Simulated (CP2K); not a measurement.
# HF/3-21G run of SiF4 (silicon tetrafluoride)

What is the vertical ionisation energy of SiF4 (silicon tetrafluoride) at HF/3-21G? 

The results are computed with CP2K 2026.2.

5 further runs of the same task are left out: 4 that didn't finish, 1 set aside as unsound or not needed.

## (1) Starting point

The species is SiF4 (5 atoms), meant as a singlet with charge 0. SMILES: `F[Si](F)(F)F`. The coordinates come from a PBE0-D4/def2-TZVP relaxation.

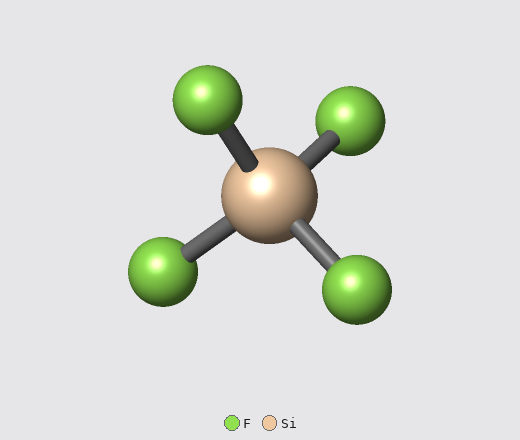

The structure, seen from a chosen angle (fluorine green, silicon light orange).

## (2) A single-point energy at HF/3-21G

File mol.inp:

```
&GLOBAL
  PROJECT_NAME mol
  RUN_TYPE ENERGY
  PRINT_LEVEL MEDIUM
&END GLOBAL

&FORCE_EVAL
  METHOD Quickstep
  &DFT
    BASIS_SET_FILE_NAME ./3_21g.basis
    POTENTIAL_FILE_NAME POTENTIAL
    CHARGE 0
    MULTIPLICITY 1
    &QS
      METHOD GAPW
      EPS_DEFAULT 1.0E-10
    &END QS
    &MGRID
      CUTOFF 280
      REL_CUTOFF 50
      NGRIDS 4
    &END MGRID
    &POISSON
      PERIODIC NONE
      POISSON_SOLVER WAVELET
    &END POISSON
    &SCF
      SCF_GUESS ATOMIC
      EPS_SCF 1.0E-07
      MAX_SCF 150
      ADDED_MOS 10
      &DIAGONALIZATION
        ALGORITHM STANDARD
      &END DIAGONALIZATION
      &MIXING
        METHOD DIRECT_P_MIXING
        ALPHA 0.4
      &END MIXING
    &END SCF
    &XC
      &XC_FUNCTIONAL NONE
      &END XC_FUNCTIONAL
      &HF
        FRACTION 1
        &SCREENING
          EPS_SCHWARZ 1.0E-10
          SCREEN_ON_INITIAL_P F
        &END SCREENING
        &INTERACTION_POTENTIAL
          POTENTIAL_TYPE COULOMB
        &END INTERACTION_POTENTIAL
        &MEMORY
          MAX_MEMORY 1050
        &END MEMORY
      &END HF
    &END XC
    &PRINT
      &MOMENTS
        PERIODIC F
        REFERENCE COM
        MAX_MOMENT 1
      &END MOMENTS
      &MO ON
        ENERGIES T
        OCCUPATION_NUMBERS T
        NDIGITS 6
        &EACH
          QS_SCF 0
        &END EACH
        ADD_LAST NUMERIC
      &END MO
      &LOWDIN ON
      &END LOWDIN
      &HIRSHFELD OFF
      &END HIRSHFELD
    &END PRINT
  &END DFT
  &SUBSYS
    &CELL
      ABC [angstrom] 12.5 12.5 12.5
      PERIODIC NONE
    &END CELL
    &COORD
      F      0.143200    -0.791930     1.338460
      Si     0.000000     0.000000     0.000000
      F     -1.047100     1.144420     0.181750
      F     -0.477230    -0.967810    -1.129040
      F      1.381130     0.615320    -0.391170
    &END COORD
    &TOPOLOGY
      &CENTER_COORDINATES
      &END CENTER_COORDINATES
    &END TOPOLOGY
    &KIND F
      BASIS_SET 3-21G
      POTENTIAL ALL
      LEBEDEV_GRID 194
      RADIAL_GRID 100
    &END KIND
    &KIND Si
      BASIS_SET 3-21G
      POTENTIAL ALL
      LEBEDEV_GRID 194
      RADIAL_GRID 100
    &END KIND
  &END SUBSYS
&END FORCE_EVAL
```

On the command line:

```sh
$ OMP_NUM_THREADS=1 cp2k.psmp -i mol.inp > mol.out 2>&1
```

Standard output:

```text
CP2K| version string:                                       CP2K version 2026.2
[...]
 GLOBAL| Method name                                                        CP2K
[...]
 GLOBAL| Run type                                                         ENERGY
[...]
 DFT| Spin restricted Kohn-Sham (RKS) calculation                            RKS
 DFT| Multiplicity                                                             1
[...]
 DFT| Charge                                                                   0
[...]
 QS| Method:                                                                GAPW
[...]
 QS| Density cutoff [a.u.]:                                                140.0
[...]
 QS| Relative density cutoff [a.u.]:                                        25.0
[...]
                             - Atoms:                                          5
[...]
                             - Spherical basis functions:                     49
[...]
 Number of electrons:                                                         50
[...]
     1 P_Mix/Diag. 0.40E+00    1.6     0.72982923      -683.4527461802 -6.83E+02
[...]
    15 DIIS/Diag.  0.20E-07    0.8     6.0672E-09      -683.2764512119  2.27E-13
  *** SCF run converged in    15 steps ***
[...]
  Overlap energy of the core charge distribution:               0.00000032181449
  Self energy of the core charge distribution:               -543.91396598392032
  Core Hamiltonian energy:                                   -176.99467325479611
  Hartree energy:                                              76.63665056867205
  Exchange-correlation energy:                                  0.00000000000000
  Hartree-Fock Exchange energy:                               -60.99175310209221
[...]
                     Mulliken Population Analysis
 #  Atom  Element  Kind  Atomic population                           Net charge
       1     F        1          9.521471                             -0.521471
       2     Si       2         11.914117                              2.085883
       3     F        1          9.521471                             -0.521471
       4     F        1          9.521471                             -0.521471
       5     F        1          9.521470                             -0.521470
 # Total charge                             50.000000                 -0.000000
[...]
  Dipole moment [Debye]
    X=  0.8748389E-06 Y=  0.2229642E-05 Z= -0.5660342E-06  Total=      0.0000025
 ENERGY| Total FORCE_EVAL ( QS ) energy [hartree]           -683.276451211904373
[...]
```

Run time: 14 s. Hardware: 1 thread of Arm Neoverse V1, shared host; peak memory 0.72 GiB.

## (3) The doublet cation

File run.inp:

```
&GLOBAL
 PROJECT_NAME run
 RUN_TYPE ENERGY
 PRINT_LEVEL MEDIUM
&END GLOBAL

&FORCE_EVAL
 METHOD Quickstep
 &DFT
  BASIS_SET_FILE_NAME ./3_21g.basis
  POTENTIAL_FILE_NAME POTENTIAL
  CHARGE 1
  MULTIPLICITY 2
  UNRESTRICTED_KOHN_SHAM T
  &QS
   METHOD GAPW
   EPS_DEFAULT 1.0E-10
  &END QS
  &MGRID
   CUTOFF 280
   REL_CUTOFF 50
   NGRIDS 4
  &END MGRID
  # cluster boundary conditions
  &POISSON
   PERIODIC NONE
   POISSON_SOLVER WAVELET
  &END POISSON
  # SCF settings
  &SCF
   SCF_GUESS ATOMIC
   EPS_SCF 1.0E-06
   MAX_SCF 30
   &OT
    MINIMIZER DIIS
    PRECONDITIONER FULL_ALL
   &END OT
   &OUTER_SCF
    EPS_SCF 1.0E-06
    MAX_SCF 5
   &END OUTER_SCF
  &END SCF
  &XC
   &XC_FUNCTIONAL NONE
   &END XC_FUNCTIONAL
   # exact exchange
   &HF
    FRACTION 1
    &SCREENING
     EPS_SCHWARZ 1.0E-10
    &END SCREENING
    &MEMORY
     MAX_MEMORY 1050
    &END MEMORY
   &END HF
  &END XC
  &PRINT
   &MOMENTS
    PERIODIC F
    REFERENCE COM
    MAX_MOMENT 1
   &END MOMENTS
   &MO_CUBES
    NLUMO 5
    NHOMO -1
    WRITE_CUBE F
   &END MO_CUBES
   &LOWDIN ON
   &END LOWDIN
   &HIRSHFELD OFF
   &END HIRSHFELD
  &END PRINT
 &END DFT
 &SUBSYS
  # vacuum box
  &CELL
   ABC 12.5 12.5 12.5
   PERIODIC NONE
  &END CELL
  &COORD
   UNIT bohr
   F      0.2706088    -1.4965308     2.5293228
   Si     0.0000000     0.0000000     0.0000000
   F     -1.9787322     2.1626404     0.3434577
   F     -0.9018340    -1.8288958    -2.1335764
   F      2.6099574     1.1627863    -0.7392042
  &END COORD
  &TOPOLOGY
   &CENTER_COORDINATES
   &END CENTER_COORDINATES
  &END TOPOLOGY
  &KIND F
   BASIS_SET 3-21G
   POTENTIAL ALL
   LEBEDEV_GRID 194
   RADIAL_GRID 100
  &END KIND
  &KIND Si
   BASIS_SET 3-21G
   POTENTIAL ALL
   LEBEDEV_GRID 194
   RADIAL_GRID 100
  &END KIND
 &END SUBSYS
&END FORCE_EVAL
```

On the command line:

```sh
$ OMP_NUM_THREADS=1 cp2k.psmp -i run.inp -o run.out
```

Standard output:

```text
CP2K| version string:                                       CP2K version 2026.2
[...]
 GLOBAL| Method name                                                        CP2K
[...]
 GLOBAL| Run type                                                         ENERGY
[...]
 DFT| Spin unrestricted (spin-polarized) Kohn-Sham calculation               UKS
 DFT| Multiplicity                                                             2
[...]
 DFT| Charge                                                                   1
[...]
 QS| Method:                                                                GAPW
[...]
 QS| Density cutoff [a.u.]:                                                140.0
[...]
 QS| Relative density cutoff [a.u.]:                                        25.0
[...]
                             - Atoms:                                          5
[...]
                             - Spherical basis functions:                     49
[...]
 Number of electrons:                                                         25
[...]
     1 OT DIIS     0.15E+00    1.7     0.21293483      -658.7630172711 -6.59E+02
[...]
    24 OT DIIS     0.15E+00    1.1     0.00000079      -682.6999036165 -1.74E-09
  *** SCF run converged in    24 steps ***
[...]
  Overlap energy of the core charge distribution:               0.00000032181460
  Self energy of the core charge distribution:               -543.91396598392032
  Core Hamiltonian energy:                                   -177.86685260443971
  Hartree energy:                                              77.50485921819323
  Exchange-correlation energy:                                  0.00000000000000
  Hartree-Fock Exchange energy:                               -60.48269828929524
[...]
                     Mulliken Population Analysis
 #  Atom  Element  Kind  Atomic population (alpha,beta) Net charge  Spin moment
       1     F        1         4.726907     4.704300    -0.431207     0.022607
       2     Si       2         5.923940     5.961596     2.114464    -0.037657
       3     F        1         4.724800     4.708954    -0.433755     0.015846
       4     F        1         4.903881     3.906886     0.189233     0.996996
       5     F        1         4.720472     4.718263    -0.438736     0.002209
 # Total charge and spin       25.000000    24.000000     1.000000     1.000000
[...]
  Dipole moment [Debye]
    X= -0.1646634E+01 Y= -0.3277172E+01 Z= -0.3742589E+01  Total=      5.2400605
[...]
 HOMO - LUMO gap [eV] :   11.379671
 ENERGY| Total FORCE_EVAL ( QS ) energy [hartree]           -682.699903616532424
[...]
```

It took 62 s on 1 thread of Arm Neoverse V1, shared host; peak memory 0.77 GiB.

## (4) Summary of results

Level: HF/3-21G.

| quantity | value |
| --- | --- |
| singlet SiF4: total energy | -683.27645 Eh |
| singlet SiF4: dipole moment | 0.00 D |
| singlet SiF4: HOMO energy | -18.21 eV |
| singlet SiF4: LUMO energy | 4.69 eV |
| singlet SiF4: HOMO–LUMO gap | 22.90 eV |
| doublet cation: total energy | -682.69990 Eh |
| doublet cation: HOMO energy (highest over α and β) | -24.50 eV |
| doublet cation: LUMO energy (lowest over α and β) | -13.12 eV |
| doublet cation: ⟨S²⟩ | 0.752 |
| vertical ionisation energy (to the doublet cation) | 15.689 eV |

In words: Removing an electron at fixed nuclei costs 15.69 eV (1514 kJ/mol). −ε(HOMO) before ionisation, 18.21 eV, is 2.52 eV above this ionisation energy.
